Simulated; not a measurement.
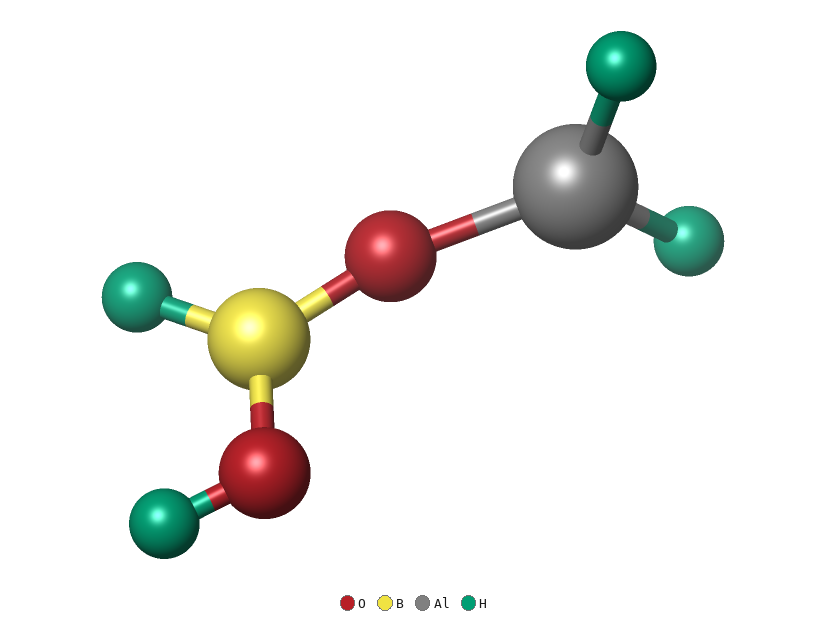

The geometry was computed by an optimisation with PBE0-D4/def2-TZVP. No frequency run is at hand to confirm it as a minimum. Level of theory: RKS PBE0-D4/def2-TZVPP.

What does the calculation give?

The species is AlBH4O2.
- HOMO energy (Kohn–Sham orbital): −8.37 eV
- LUMO energy (Kohn–Sham orbital): −1.08 eV
- HOMO–LUMO gap: 7.29 eV
- dispersion correction: −9.4 kJ/mol

The PBE0-D4/def2-TZVPP run behind this (8 atoms in its input) took 3 s of wall time on 2 threads of Arm Neoverse V1. The host was shared, and the program was a development build.
